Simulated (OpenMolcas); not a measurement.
# HNO3 (peroxynitrous acid): a chain of runs

We compute a single-point energy (HF/ANO-L-VDZP), then the energy (CASSCF(10,10)/ANO-L-VDZP), then a single-point energy (CASPT2(10,10)/ANO-L-VDZP) of HNO3 (peroxynitrous acid). 

The calculation is run with OpenMolcas 26.06.

**1. The structure to begin with**

HNO3 has 5 atoms, charge 0, and is taken as a singlet. As SMILES, `O=NOO`. The shape is that of a PBE0-D4/def2-TZVP optimisation. This is one conformer, not always the lowest.

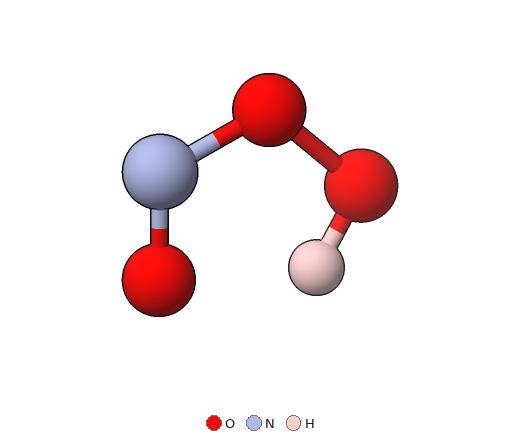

The structure, seen from a chosen angle (oxygen red, nitrogen light blue, hydrogen pink).

**2. The energy at HF/ANO-L-VDZP (run 1)**

Input file step1.input:

```
>>> EXPORT MOLCAS_PRINT=2
&GATEWAY
Coord
5
bohr
O      0.25766416    -1.57850713     1.85015526
N     -1.64740654    -1.18731492     0.75738333
O     -1.46470782     0.54524268    -1.11304869
O      0.96111471     1.56257674    -1.41266476
H      1.89335440     0.65800264    -0.08178735
Basis = ANO-L-VDZP
Group = NoSym
&SEWARD
&SCF
PrOrbitals = 0
```

Command:

```sh
$ export MOLCAS_MEM=1860
$ pymolcas step1.input > step1.log
```

Standard output:

```text
--- Start Module: gateway ---
[...]
--- Stop Module: gateway /rc=_RC_ALL_IS_WELL_ ---
--- Start Module: seward ---
[...]
      Basis functions           61
--- Stop Module: seward /rc=_RC_ALL_IS_WELL_ ---
[...]
--- Start Module: scf ---
[...]
       Convergence after  14 Iterations
[...]
::    Total SCF energy                               -279.4917476031
[...]
      Total spin, S                                     0.0000000000
[...]
      Total electronic charge=   32.000000
      Total            charge=   -0.000000
[...]
      Dipole Moment (debye):
      Origin of the operator (angstrom)=   -0.2108   -0.0630   -0.0024
                   X=  6.6039E-01               Y= -4.1111E-01               Z=  6.8654E-01           Total=  1.0375E+00
      Quadrupole Moment (debye*angstrom):
[...]
--- Stop Module: scf /rc=_RC_ALL_IS_WELL_ ---
[...]
```

Wall time 6.3 s (1 thread of Arm Neoverse V1, shared host); peak memory 0.4 GiB.

**3. A single-point energy at CASSCF(10,10)/ANO-L-VDZP (run 2)**

Input file step2.input:

```
* HNO3 CASSCF
>>> EXPORT MOLCAS_PRINT=2
&gateway
coord
5
bohr
O      0.25766416    -1.57850713     1.85015526
N     -1.64740654    -1.18731492     0.75738333
O     -1.46470782     0.54524268    -1.11304869
O      0.96111471     1.56257674    -1.41266476
H      1.89335440     0.65800264    -0.08178735
basis
ANO-L-VDZP
group
NoSym
&seward
&rasscf
fileorb
$CurrDir/step1.ScfOrb
spin
1
nactel
10 0 0
inactive
11
ras2
10
orblisting
Nothing
```

Command:

```sh
$ export MOLCAS_MEM=1860
$ pymolcas step2.input > step2.log
```

Standard output:

```text
--- Start Module: gateway ---
[...]
--- Stop Module: gateway /rc=_RC_ALL_IS_WELL_ ---
--- Start Module: seward ---
[...]
      Basis functions           61
--- Stop Module: seward /rc=_RC_ALL_IS_WELL_ ---
[...]
--- Start Module: rasscf ---
[...]
      Number of active orbitals                 10
[...]
      Spin quantum number                      0.0
[...]
      Active orbitals                           10
[...]
      Number of CSFs                         19404
[...]
      Number of root(s) required                 1
[...]
 ###    WARNING: Large orbital rotation.                                     ###
 ###############################################################################
      Molecular orbital  18 of symmetry 1 MO space 2  weight is    0.117574
[...]
 ###    WARNING: Large orbital rotation.                                     ###
 ###############################################################################
      Molecular orbital  20 of symmetry 1 MO space 2  weight is    0.449017
[...]
 ###    WARNING: Large orbital rotation.                                     ###
 ###############################################################################
      Molecular orbital  21 of symmetry 1 MO space 2  weight is    0.212712
[...]
      Convergence after 42 iterations
[...]
      printout of CI-coefficients larger than  0.05 for root  1
      energy=    -279.696618
      conf/sym  1111111111     Coeff  Weight
             1  2222200000  -0.94676 0.89635
            48  222udu00d0   0.05450 0.00297
           111  2220200020   0.07306 0.00534
           162  2202220000   0.15254 0.02327
           193  u2d22ud000   0.06455 0.00417
           212  2022200200   0.13381 0.01791
[...]
      Natural orbitals and occupation numbers for root  1
      sym 1:   1.975384   1.945769   1.929822   1.961705   1.970074   0.085863   0.023831   0.055154   0.039451   0.012946
      ************************************************************************************************************************
      *                                                    Final results                                                     *
[...]
::    RASSCF root number  1 Total energy:   -279.69661829
[...]
      Total electronic charge=   32.000000
      Total            charge=   -0.000000
[...]
      Dipole Moment (debye):
      Origin of the operator (angstrom)=   -0.2108   -0.0630   -0.0024
                   X=  9.1284E-01               Y= -3.0755E-01               Z=  6.5791E-01           Total=  1.1665E+00
      Quadrupole Moment (debye*angstrom):
[...]
--- Stop Module: rasscf /rc=_RC_ALL_IS_WELL_ ---
[...]
```

It took 18 s on 1 thread of Arm Neoverse V1, shared host; peak memory 0.4 GiB.

**4. The energy at CASPT2(10,10)/ANO-L-VDZP (ipea shift 0.25 Eh, pt2 variant SS) (run 3)**

Input file step3.input:

```
* HNO3 CASPT2

&GATEWAY
  Coord
  5
  bohr
  O      0.25766416    -1.57850713     1.85015526
  N     -1.64740654    -1.18731492     0.75738333
  O     -1.46470782     0.54524268    -1.11304869
  O      0.96111471     1.56257674    -1.41266476
  H      1.89335440     0.65800264    -0.08178735
  Basis
  ANO-L-VDZP
  Group
  NoSym

&SEWARD

&RASSCF
  FileOrb
  $CurrDir/step2.RasOrb
  Spin
  1
  Nactel
  10 0 0
  Inactive
  11
  Ras2
  10
  OrbListing
  Nothing

&CASPT2
  Imaginary
  0.2
```

Command:

```sh
$ export MOLCAS_MEM=1860
$ pymolcas step3.input > step3.log
```

Standard output:

```text
--- Start Module: gateway ---
[...]
--- Stop Module: gateway /rc=_RC_ALL_IS_WELL_ ---
[...]
      Basis functions           61
[...]
--- Start Module: rasscf ---
[...]
      Number of active orbitals                 10
[...]
      Spin quantum number                      0.0
[...]
      Active orbitals                           10
[...]
      Number of CSFs                         19404
[...]
      Number of root(s) required                 1
[...]
      Convergence after  7 iterations
[...]
      printout of CI-coefficients larger than  0.05 for root  1
      energy=    -279.696618
      conf/sym  1111111111     Coeff  Weight
             1  2222200000   0.94676 0.89635
            48  222udu00d0  -0.05450 0.00297
           111  2220200020  -0.07306 0.00534
           162  2202220000  -0.15253 0.02327
           193  u2d22ud000  -0.06455 0.00417
           212  2022200200  -0.13381 0.01791
[...]
      Natural orbitals and occupation numbers for root  1
      sym 1:   1.975383   1.945769   1.929826   1.961704   1.970072   0.085862   0.023832   0.055154   0.039452   0.012946
      ************************************************************************************************************************
      *                                                    Final results                                                     *
[...]
::    RASSCF root number  1 Total energy:   -279.69661829
[...]
      Total electronic charge=   32.000000
      Total            charge=   -0.000000
[...]
      Dipole Moment (debye):
      Origin of the operator (angstrom)=   -0.2108   -0.0630   -0.0024
                   X=  9.1270E-01               Y= -3.0749E-01               Z=  6.5782E-01           Total=  1.1663E+00
      Quadrupole Moment (debye*angstrom):
[...]
--- Stop Module: rasscf /rc=_RC_ALL_IS_WELL_ ---
[...]
--- Start Module: caspt2 ---
[...]
      E2 (Variational):          -0.5263272039
      Total energy:            -280.2229454928
[...]
      Reference weight:           0.87240
[...]
::    CASPT2 Root  1     Total energy:   -280.22294549
[...]
--- Stop Module: caspt2 /rc=_RC_ALL_IS_WELL_ ---
[...]
```

Run time: 17 s. Hardware: 1 thread of Arm Neoverse V1, shared host; peak memory 0.4 GiB.

**5. What came out**

| quantity | value |
| --- | --- |
| run 1, HF/ANO-L-VDZP: total energy | -279.49175 Eh |
| run 1, HF/ANO-L-VDZP: dipole moment | 1.04 D |
| run 1, HF/ANO-L-VDZP: HOMO energy | -13.68 eV |
| run 1, HF/ANO-L-VDZP: LUMO energy | 1.80 eV |
| run 1, HF/ANO-L-VDZP: HOMO–LUMO gap | 15.47 eV |
| run 2, CASSCF(10,10)/ANO-L-VDZP: total energy | -279.69662 Eh |
| run 2, CASSCF(10,10)/ANO-L-VDZP: dipole moment (CASSCF density) | 1.17 D |
| run 3, CASPT2(10,10)/ANO-L-VDZP: total energy | -280.22295 Eh |
| run 3, CASPT2(10,10)/ANO-L-VDZP: dipole moment (CASSCF density) | 1.17 D |

What this shows: Mulliken charges (run 3, CASPT2(10,10)/ANO-L-VDZP) of the CASSCF density run from -0.17 on O1 to +0.16 on N2; they depend strongly on the basis.
